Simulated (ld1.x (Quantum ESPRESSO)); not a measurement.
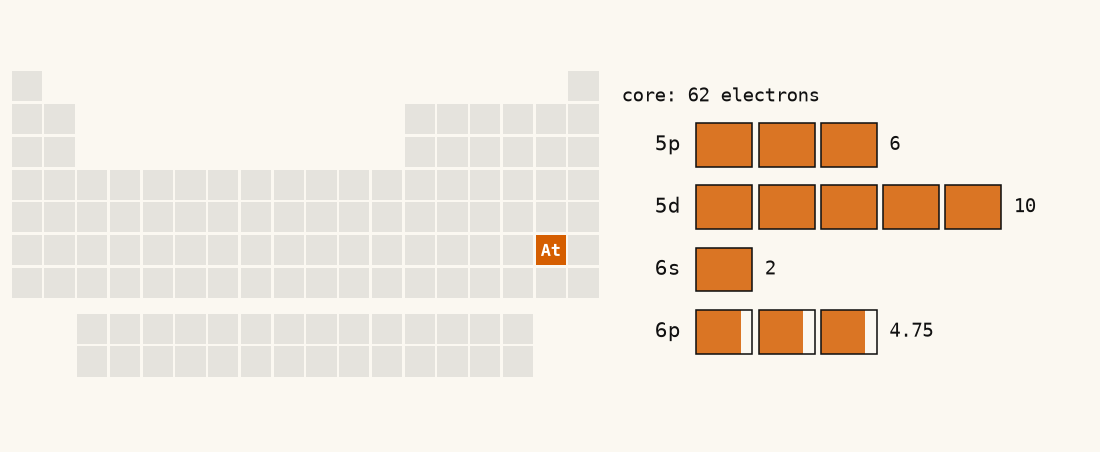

Left, the place of astatine in the periodic table; right, the valence shells of the reference configuration: a box for each of the 2l + 1 orbitals, shaded by the share of the shell that is filled, with the electron count at the right.

Pseudopotential generation for At (part 1 of 2)

- system: astatine (At, Z = 85), core [Kr] 4d10 4f14 5s2, reference valence 5p6 5d10 6s2 6p4.75 (an ion of charge +0.25), valence charge 23.
- method: PAW potential, PBE, scalar-relativistic, made with ld1.x (Quantum ESPRESSO) 7.5

### Input
```
 &input
   title='At', zed=85., rel=1, dft='PBE', iswitch=3,
   config='[Xe] 4f14 5d10 6s2 6p4.75',
   nld=3, rlderiv=1.95, eminld=-11.0, emaxld=5.0, deld=0.04
 /
 &inputp
   pseudotype=3, lpaw=.true., tm=.true., lloc=-1, rcloc=1.60,
   nlcc=.true., new_core_ps=.true.,
   which_augfun='PSQ', rmatch_augfun=0.80,
   file_pseudopw='At.UPF', file_wfcaegen='ae.wfc', file_wfcncgen='nc.wfc', file_beta='beta', file_chi='chi', file_wfcusgen='us.wfc'
 /
6
6S  1  0   2.00   0.00  1.55  1.80  0.0
6S  1  0   0.00  -1.15  1.55  1.80  0.0
5P  2  1   6.00   0.00  1.15  1.30  0.0
6P  3  1   4.75   0.00  1.15  1.30  0.0
5D  3  2  10.00   0.00  1.35  1.70  0.0
5D  3  2   0.00   0.75  1.35  1.70  0.0
 &test
   configts(1)='5p6 5d10 6s2 6p4.75'
 /
```

### Input of the test run
```
 &input
   title='At', zed=85., rel=1, dft='PBE', iswitch=2,
   config='[Xe] 4f14 5d10 6s2 6p4.75'
 /
 &test
   file_pseudo='At.UPF', nconf=8,
   configts(1)='5p6 5d10 6s2 6p4.75',
   configts(2)='5p6 5d10 6s2 6p5',
   configts(3)='5p6 5d10 6s2 6p4',
   configts(4)='5p6 5d10 6s2 6p3',
   configts(5)='5p6 5d10 6s2 6p4.5',
   configts(6)='5p6 5d10 6s2 6p5.3',
   configts(7)='5p6 5d9 6s2 6p5',
   configts(8)='5p6 5d10 6s1 6p5'
 /
```

Hardware: 1 CPU thread, shared host.

Launched with:
```bash
ld1.x < At.in > At.out
```

### Log
```
     Program LD1 v.7.5
     --------------------------- All-electron run ----------------------------

     At
     scalar relativistic calculation

     atomic number is 85.00
     dft =PBE   lsd =0 sic =0 latt =0  beta=0.20 tr2=1.0E-14
     Exchange-correlation= PBE
                           (   1   4   3   4   0   0   0)
     mesh =1285 r(mesh) = 100.21809 a.u. xmin = -7.00 dx = 0.01250
     1 Ry =  13.60569312 eV, c = 137.03599908

     n l     nl                  e(Ry)          e(Ha)          e(eV)
     1 0     1S 1( 2.00)     -7051.9715     -3525.9858    -95946.9607
     2 0     2S 1( 2.00)     -1278.5561      -639.2781    -17395.6424
     2 1     2P 1( 6.00)     -1087.0155      -543.5077    -14789.5988
     3 0     3S 1( 2.00)      -312.0706      -156.0353     -4245.9370
     3 1     3P 1( 6.00)      -257.7509      -128.8755     -3506.8799
     4 0     4S 1( 2.00)       -73.6226       -36.8113     -1001.6868
     4 1     4P 1( 6.00)       -55.8404       -27.9202      -759.7476
     3 2     3D 1(10.00)      -204.9953      -102.4977     -2789.1032
     5 0     5S 1( 2.00)       -13.8655        -6.9328      -188.6504
     5 1     5P 1( 6.00)        -8.7429        -4.3714      -118.9530
     4 2     4D 1(10.00)       -36.0745       -18.0373      -490.8187
     4 3     4F 1(14.00)       -14.4515        -7.2257      -196.6225
     5 2     5D 1(10.00)        -3.0680        -1.5340       -41.7422
     6 0     6S 1( 2.00)        -1.5727        -0.7864       -21.3981
     6 1     6P 1( 4.75)        -0.6267        -0.3134        -8.5271

     final scf error:  2.4E-16 reached in  26 iterations

     Etot =  -45735.721253 Ry,  -22867.860627 Ha, -622266.188128 eV

     Ekin =   52288.349063 Ry,   26144.174532 Ha,  711419.231264 eV
     Encl = -114625.663600 Ry,  -57312.831800 Ha,-1559561.602961 eV
     Eh   =   17423.735108 Ry,    8711.867554 Ha,  237061.992931 eV
     Exc  =    -822.141824 Ry,    -411.070912 Ha,  -11185.809362 eV

     normalization and overlap integrals

     s(1S/1S) =  1.000000  <r> =   0.0153  <r2> =    0.0003  r(max) =   0.0093
     s(2S/2S) =  1.000000  <r> =   0.0643  <r2> =    0.0049  r(max) =   0.0541
     s(2P/2P) =  1.000000  <r> =   0.0588  <r2> =    0.0042  r(max) =   0.0454
     s(3S/3S) =  1.000000  <r> =   0.1659  <r2> =    0.0315  r(max) =   0.1526
     s(3P/3P) =  1.000000  <r> =   0.1685  <r2> =    0.0329  r(max) =   0.1545
     s(4S/4S) =  1.000000  <r> =   0.3632  <r2> =    0.1488  r(max) =   0.3438
     s(4P/4P) =  1.000000  <r> =   0.3884  <r2> =    0.1713  r(max) =   0.3614
     s(3D/3D) =  1.000000  <r> =   0.1528  <r2> =    0.0273  r(max) =   0.1265
     s(5S/5S) =  1.000000  <r> =   0.7885  <r2> =    0.6956  r(max) =   0.7370
     s(5P/5P) =  1.000000  <r> =   0.8950  <r2> =    0.9011  r(max) =   0.8248
     s(4D/4D) =  1.000000  <r> =   0.4064  <r2> =    0.1903  r(max) =   0.3706
     s(4F/4F) =  1.000000  <r> =   0.4177  <r2> =    0.2071  r(max) =   0.3270
     s(5D/5D) =  1.000000  <r> =   1.1222  <r2> =    1.4463  r(max) =   0.9703
     s(6S/6S) =  1.000000  <r> =   1.9457  <r2> =    4.2645  r(max) =   1.7029
     s(6P/6P) =  1.000000  <r> =   2.5901  <r2> =    7.6837  r(max) =   2.1594

     ------------------------ End of All-electron run ------------------------

     --------------------- Generating PAW atomic setup --------------------

      Generating local potential from pseudized AE potential:
      Matching radius rcloc =   1.6000

      Local pseudo, rcloc= 1.620 Estimated cut-off energy=     9.55 Ry

      Computing core charge for nlcc:

       r > 0.65 : true rho core
      Core charge pseudized with two Bessel functions
      Integrated core pseudo-charge :  32.85
      Wfc-us  6S rcutus= 1.790  Estimated cut-off energy=    14.18 Ry
      Wfc-us  6S rcutus= 1.790  Estimated cut-off energy=    14.78 Ry
      Wfc-us  5P rcutus= 1.293  Estimated cut-off energy=    50.98 Ry
      Wfc-us  6P rcutus= 1.293  Estimated cut-off energy=    91.91 Ry
      Wfc-us  5D rcutus= 1.703  Estimated cut-off energy=    41.75 Ry
      Wfc-us  5D rcutus= 1.703  Estimated cut-off energy=    72.84 Ry

     Required augmentation: PSQ   radius:    0.800000

     Q pseudized with Bessel functions
     Expected ecutrho=     674.2808 due to l1=  1   l2=  2

     Estimated PAW energy =-1196.570928 Ryd

     The PAW screened D coefficients
     3.02809     2.35792     0.00000     0.00000     0.00000     0.00000
     2.35792     1.83628     0.00000     0.00000     0.00000     0.00000
     0.00000     0.00000    -0.39940     0.78430     0.00000     0.00000
     0.00000     0.00000     0.78430     0.07096     0.00000     0.00000
     0.00000     0.00000     0.00000     0.00000    -1.94312    -0.16496
     0.00000     0.00000     0.00000     0.00000    -0.16496    -2.81551

     The PAW descreened D coefficients (US)
     1.91317     1.46372     0.00000     0.00000     0.00000     0.00000
     1.46372     1.12005     0.00000     0.00000     0.00000     0.00000
     0.00000     0.00000    -4.75022    -2.85349     0.00000     0.00000
     0.00000     0.00000    -2.85349    -2.24942     0.00000     0.00000
     0.00000     0.00000     0.00000     0.00000     2.24716    -2.23544
     0.00000     0.00000     0.00000     0.00000    -2.23544   -12.09424

     ------------------- End of pseudopotential generation -------------------

     --------------------------- All-electron run ----------------------------

     At
     scalar relativistic calculation

     atomic number is 85.00
     dft = SLA  PW   PBX  PBC   lsd =0 sic =0 latt =0  beta=0.20 tr2=1.0E-14
     Exchange-correlation=  SLA  PW   PBX  PBC
                           (   1   4   3   4   0   0   0)
     mesh =1285 r(mesh) = 100.21809 a.u. xmin = -7.00 dx = 0.01250
     1 Ry =  13.60569312 eV, c = 137.03599908

     n l     nl                  e(Ry)          e(Ha)          e(eV)
     1 0     1S 1( 2.00)     -7051.9715     -3525.9858    -95946.9607
     2 0     2S 1( 2.00)     -1278.5561      -639.2781    -17395.6424
     2 1     2P 1( 6.00)     -1087.0155      -543.5077    -14789.5988
     3 0     3S 1( 2.00)      -312.0706      -156.0353     -4245.9370
     3 1     3P 1( 6.00)      -257.7509      -128.8755     -3506.8799
     4 0     4S 1( 2.00)       -73.6226       -36.8113     -1001.6868
     4 1     4P 1( 6.00)       -55.8404       -27.9202      -759.7476
     3 2     3D 1(10.00)      -204.9953      -102.4977     -2789.1032
     5 0     5S 1( 2.00)       -13.8655        -6.9328      -188.6504
     5 1     5P 1( 6.00)        -8.7429        -4.3714      -118.9530
     4 2     4D 1(10.00)       -36.0745       -18.0373      -490.8187
     4 3     4F 1(14.00)       -14.4515        -7.2257      -196.6225
     5 2     5D 1(10.00)        -3.0680        -1.5340       -41.7422
     6 0     6S 1( 2.00)        -1.5727        -0.7864       -21.3981
     6 1     6P 1( 4.75)        -0.6267        -0.3134        -8.5271

     final scf error:  2.4E-16 reached in  26 iterations

     Etot =  -45735.721253 Ry,  -22867.860627 Ha, -622266.188128 eV

     Ekin =   52288.349063 Ry,   26144.174532 Ha,  711419.231264 eV
     Encl = -114625.663600 Ry,  -57312.831800 Ha,-1559561.602961 eV
     Eh   =   17423.735108 Ry,    8711.867554 Ha,  237061.992931 eV
     Exc  =    -822.141824 Ry,    -411.070912 Ha,  -11185.809362 eV

     normalization and overlap integrals

     s(1S/1S) =  1.000000  <r> =   0.0153  <r2> =    0.0003  r(max) =   0.0093
     s(2S/2S) =  1.000000  <r> =   0.0643  <r2> =    0.0049  r(max) =   0.0541
     s(2P/2P) =  1.000000  <r> =   0.0588  <r2> =    0.0042  r(max) =   0.0454
     s(3S/3S) =  1.000000  <r> =   0.1659  <r2> =    0.0315  r(max) =   0.1526
     s(3P/3P) =  1.000000  <r> =   0.1685  <r2> =    0.0329  r(max) =   0.1545
     s(4S/4S) =  1.000000  <r> =   0.3632  <r2> =    0.1488  r(max) =   0.3438
     s(4P/4P) =  1.000000  <r> =   0.3884  <r2> =    0.1713  r(max) =   0.3614
     s(3D/3D) =  1.000000  <r> =   0.1528  <r2> =    0.0273  r(max) =   0.1265
     s(5S/5S) =  1.000000  <r> =   0.7885  <r2> =    0.6956  r(max) =   0.7370
     s(5P/5P) =  1.000000  <r> =   0.8950  <r2> =    0.9011  r(max) =   0.8248
     s(4D/4D) =  1.000000  <r> =   0.4064  <r2> =    0.1903  r(max) =   0.3706
     s(4F/4F) =  1.000000  <r> =   0.4177  <r2> =    0.2071  r(max) =   0.3270
     s(5D/5D) =  1.000000  <r> =   1.1222  <r2> =    1.4463  r(max) =   0.9703
     s(6S/6S) =  1.000000  <r> =   1.9457  <r2> =    4.2645  r(max) =   1.7029
     s(6P/6P) =  1.000000  <r> =   2.5901  <r2> =    7.6837  r(max) =   2.1594

     ------------------------ End of All-electron run ------------------------

     Computing logarithmic derivative in   1.94181
     Computing logarithmic derivative in   1.94181
     Computing the partial wave expansion
     R is outside the sphere for l=    0 j= 0.00
     R is outside the sphere for l=    0 j= 0.00
     R is outside the sphere for l=    1 j= 0.00
     R is outside the sphere for l=    1 j= 0.00
     R is outside the sphere for l=    2 j= 0.00
     R is outside the sphere for l=    2 j= 0.00

     ---------------------- Testing the pseudopotential ----------------------

     At
     scalar relativistic calculation

     atomic number is 85.00   valence charge is 23.00
     dft = SLA  PW   PBX  PBC   lsd =0 sic =0 latt =0  beta=0.20 tr2=1.0E-14
     mesh =1285 r(mesh) = 100.21809 xmin = -7.00 dx = 0.01250

     n l     nl             e AE (Ry)        e PS (Ry)    De AE-PS (Ry)
     2 1     5P   1( 6.00)       -8.74289       -8.74248       -0.00040
     3 2     5D   1(10.00)       -3.06800       -3.06771       -0.00029
     1 0     6S   1( 2.00)       -1.57273       -1.57265       -0.00008
     3 1     6P   1( 4.75)       -0.62673       -0.62668       -0.00005

     eps = 8.0E-15  iter =  6

     Etot =  -45735.721253 Ry,  -22867.860627 Ha, -622266.188128 eV
     Etotps = -1196.570902 Ry,    -598.285451 Ha,  -16280.176499 eV

     Ekin =     686.953226 Ry,     343.476613 Ha,    9346.474778 eV
     Encl =   -1403.712219 Ry,    -701.856110 Ha,  -19098.477690 eV
     Ehrt =     342.331587 Ry,     171.165794 Ha,    4657.658522 eV
     Ecxc =    -822.143496 Ry,    -411.071748 Ha,  -11185.832110 eV
     (Ecc =    -164.334647 Ry,     -82.167324 Ha,   -2235.886778 eV)

     ---------------------- End of pseudopotential test ----------------------
```

### Output of the test run (extracts)
```
     ---------------------- Testing the pseudopotential ----------------------

     At
     scalar relativistic calculation

     atomic number is 85.00   valence charge is 23.00
     dft =SLA  PW   PBX  PBC   lsd =0 sic =0 latt =0  beta=0.20 tr2=1.0E-14
     mesh =1285 r(mesh) = 100.21809 xmin = -7.00 dx = 0.01250

     n l     nl             e AE (Ry)        e PS (Ry)    De AE-PS (Ry)
     2 1     5P   1( 6.00)       -8.74289       -8.74248       -0.00040
     3 2     5D   1(10.00)       -3.06800       -3.06771       -0.00029
     1 0     6S   1( 2.00)       -1.57273       -1.57265       -0.00008
     3 1     6P   1( 4.75)       -0.62673       -0.62668       -0.00005

     eps = 8.0E-15  iter =  6

     Etot =  -45735.721253 Ry,  -22867.860627 Ha, -622266.188128 eV
     Etotps = -1196.570902 Ry,    -598.285451 Ha,  -16280.176499 eV

     Ekin =     686.953226 Ry,     343.476613 Ha,    9346.474778 eV
     Encl =   -1403.712219 Ry,    -701.856110 Ha,  -19098.477690 eV
     Ehrt =     342.331587 Ry,     171.165794 Ha,    4657.658522 eV
     Ecxc =    -822.143496 Ry,    -411.071748 Ha,  -11185.832110 eV
     (Ecc =    -164.334647 Ry,     -82.167324 Ha,   -2235.886778 eV)

     ---------------------- End of pseudopotential test ----------------------

     ---------------------- Testing the pseudopotential ----------------------

     At
     scalar relativistic calculation

     atomic number is 85.00   valence charge is 23.00
     dft =SLA  PW   PBX  PBC   lsd =0 sic =0 latt =0  beta=0.20 tr2=1.0E-14
     mesh =1285 r(mesh) = 100.21809 xmin = -7.00 dx = 0.01250

     n l     nl             e AE (Ry)        e PS (Ry)    De AE-PS (Ry)
     2 1     5P   1( 6.00)       -8.58671       -8.58632       -0.00039
     3 2     5D   1(10.00)       -2.91229       -2.91202       -0.00027
     1 0     6S   1( 2.00)       -1.42396       -1.42389       -0.00007
     3 1     6P   1( 5.00)       -0.49001       -0.48996       -0.00004

     eps = 6.3E-15  iter =  6

     Etot =  -45735.860677 Ry,  -22867.930339 Ha, -622268.085088 eV
     Etotps = -1196.710383 Ry,    -598.355192 Ha,  -16282.074229 eV
     dEtot_ae =      -0.139424 Ry
     dEtot_ps =      -0.139481 Ry,   Delta E=       0.000057 Ry

     Ekin =     687.106519 Ry,     343.553260 Ha,    9348.560444 eV
     Encl =   -1407.373052 Ry,    -703.686526 Ha,  -19148.285852 eV
     Ehrt =     345.829536 Ry,     172.914768 Ha,    4705.250539 eV
     Ecxc =    -822.273386 Ry,    -411.136693 Ha,  -11187.599360 eV
     (Ecc =    -164.334647 Ry,     -82.167324 Ha,   -2235.886778 eV)

     ---------------------- End of pseudopotential test ----------------------

     ---------------------- Testing the pseudopotential ----------------------

     At
     scalar relativistic calculation

     atomic number is 85.00   valence charge is 23.00
     dft =SLA  PW   PBX  PBC   lsd =0 sic =0 latt =0  beta=0.20 tr2=1.0E-14
     mesh =1285 r(mesh) = 100.21809 xmin = -7.00 dx = 0.01250

     n l     nl             e AE (Ry)        e PS (Ry)    De AE-PS (Ry)
     2 1     5P   1( 6.00)       -9.24800       -9.24758       -0.00041
     3 2     5D   1(10.00)       -3.57084       -3.57050       -0.00034
     1 0     6S   1( 2.00)       -2.04817       -2.04805       -0.00012
     3 1     6P   1( 4.00)       -1.06332       -1.06324       -0.00008

     eps = 9.0E-15  iter =  9

     Etot =  -45735.090097 Ry,  -22867.545049 Ha, -622257.600817 eV
     Etotps = -1195.939485 Ry,    -597.969742 Ha,  -16271.585621 eV
     dEtot_ae =       0.631156 Ry
     dEtot_ps =       0.631418 Ry,   Delta E=      -0.000262 Ry

     Ekin =     686.228255 Ry,     343.114127 Ha,    9336.611045 eV
     Encl =   -1391.735233 Ry,    -695.867616 Ha,  -18935.522485 eV
     Ehrt =     331.283208 Ry,     165.641604 Ha,    4507.337661 eV
     Ecxc =    -821.715714 Ry,    -410.857857 Ha,  -11180.011842 eV
     (Ecc =    -164.334647 Ry,     -82.167324 Ha,   -2235.886778 eV)

     ---------------------- End of pseudopotential test ----------------------

     ---------------------- Testing the pseudopotential ----------------------

     At
     scalar relativistic calculation

     atomic number is 85.00   valence charge is 23.00
     dft =SLA  PW   PBX  PBC   lsd =0 sic =0 latt =0  beta=0.20 tr2=1.0E-14
     mesh =1285 r(mesh) = 100.21809 xmin = -7.00 dx = 0.01250

     n l     nl             e AE (Ry)        e PS (Ry)    De AE-PS (Ry)
     2 1     5P   1( 6.00)       -9.99336       -9.99307       -0.00029
     3 2     5D   1(10.00)       -4.31089       -4.31055       -0.00035
     1 0     6S   1( 2.00)       -2.73701       -2.73683       -0.00019
     3 1     6P   1( 3.00)       -1.69580       -1.69570       -0.00010

     eps = 7.6E-15  iter = 16

     Etot =  -45733.715500 Ry,  -22866.857750 Ha, -622238.898465 eV
     Etotps = -1194.564287 Ry,    -597.282144 Ha,  -16252.875111 eV
     dEtot_ae =       2.005753 Ry
     dEtot_ps =       2.006615 Ry,   Delta E=      -0.000862 Ry

     Ekin =     684.588337 Ry,     342.294168 Ha,    9314.298827 eV
     Encl =   -1373.705949 Ry,    -686.852975 Ha,  -18690.221584 eV
     Ehrt =     315.628327 Ry,     157.814164 Ha,    4294.342159 eV
     Ecxc =    -821.075002 Ry,    -410.537501 Ha,  -11171.294512 eV
     (Ecc =    -164.334647 Ry,     -82.167324 Ha,   -2235.886778 eV)

     ---------------------- End of pseudopotential test ----------------------

     ---------------------- Testing the pseudopotential ----------------------

     At
     scalar relativistic calculation

     atomic number is 85.00   valence charge is 23.00
     dft =SLA  PW   PBX  PBC   lsd =0 sic =0 latt =0  beta=0.20 tr2=1.0E-14
     mesh =1285 r(mesh) = 100.21809 xmin = -7.00 dx = 0.01250

     n l     nl             e AE (Ry)        e PS (Ry)    De AE-PS (Ry)
     2 1     5P   1( 6.00)       -8.90547       -8.90505       -0.00041
     3 2     5D   1(10.00)       -3.22997       -3.22967       -0.00031
     1 0     6S   1( 2.00)       -1.72665       -1.72656       -0.00009
     3 1     6P   1( 4.50)       -0.76812       -0.76806       -0.00006

     eps = 7.3E-15  iter =  7

     Etot =  -45735.547077 Ry,  -22867.773539 Ha, -622263.818345 eV
     Etotps = -1196.396653 Ry,    -598.198326 Ha,  -16277.805708 eV
     dEtot_ae =       0.174176 Ry
     dEtot_ps =       0.174250 Ry,   Delta E=      -0.000074 Ry

     Ekin =     686.756858 Ry,     343.378429 Ha,    9343.803057 eV
     Encl =   -1399.879565 Ry,    -699.939782 Ha,  -19046.331764 eV
     Ehrt =     338.732905 Ry,     169.366452 Ha,    4608.695953 eV
     Ecxc =    -822.006851 Ry,    -411.003425 Ha,  -11183.972953 eV
     (Ecc =    -164.334647 Ry,     -82.167324 Ha,   -2235.886778 eV)

     ---------------------- End of pseudopotential test ----------------------

     ---------------------- Testing the pseudopotential ----------------------

     At
     scalar relativistic calculation

     atomic number is 85.00   valence charge is 23.00
     dft =SLA  PW   PBX  PBC   lsd =0 sic =0 latt =0  beta=0.20 tr2=1.0E-14
     mesh =1285 r(mesh) = 100.21809 xmin = -7.00 dx = 0.01250

     n l     nl             e AE (Ry)        e PS (Ry)    De AE-PS (Ry)
     2 1     5P   1( 6.00)       -8.40862       -8.40825       -0.00037
     3 2     5D   1(10.00)       -2.73457       -2.73433       -0.00025
     1 0     6S   1( 2.00)       -1.25310       -1.25304       -0.00006
     3 1     6P   1( 5.30)       -0.33280       -0.33276       -0.00004

     eps = 3.8E-15  iter =  6

     Etot =  -45735.983842 Ry,  -22867.991921 Ha, -622269.760839 eV
     Etotps = -1196.833596 Ry,    -598.416798 Ha,  -16283.750624 eV
     dEtot_ae =      -0.262589 Ry
     dEtot_ps =      -0.262693 Ry,   Delta E=       0.000104 Ry

     Ekin =     687.236240 Ry,     343.618120 Ha,    9350.325384 eV
     Encl =   -1411.521670 Ry,    -705.760835 Ha,  -19204.730682 eV
     Ehrt =     349.871088 Ry,     174.935544 Ha,    4760.238654 eV
     Ecxc =    -822.419253 Ry,    -411.209627 Ha,  -11189.583980 eV
     (Ecc =    -164.334647 Ry,     -82.167324 Ha,   -2235.886778 eV)

     ---------------------- End of pseudopotential test ----------------------
```

(Continued in part 2.) Outcome of the run: generated, with a ghost state.

Run time: the run behind this took 2.9 s of wall time on one thread (processor not recorded).
